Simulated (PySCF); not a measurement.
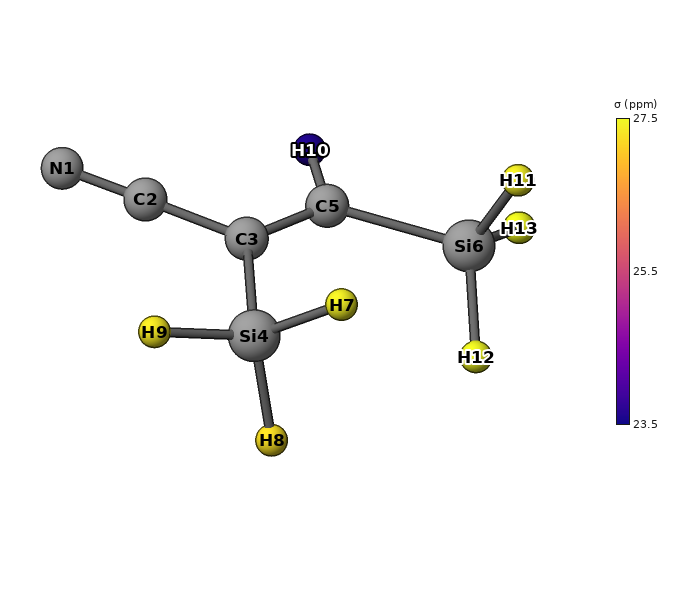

Atoms are coloured by their isotropic NMR shieldings (H only, the others grey). The geometry was computed by an optimisation with GFN2-xTB. No frequency run is at hand to confirm it as a minimum. Level of theory: GIAO PBE0/pcSseg-1 NMR shielding, non-relativistic, gas phase (PySCF 2.14.0).

List the isotropic NMR shieldings of the H atoms.

```
atom  σ (ppm)
  H7    27.41
  H8    27.26
  H9    27.35
 H10    23.63
 H11    27.40
 H12    27.48
 H13    27.50
```

The geometry is semi-empirical. Around Si such bond lengths and angles can be off by a tenth of an ångström or more and by several degrees, and values that hang on the shape move with them.

Timing: the PBE0/pcSseg-1 NMR shielding run behind this (13 atoms in its input) took 12 s on one thread of Arm Neoverse V2, with a peak memory of 0.72 GiB. The host was shared with other jobs.
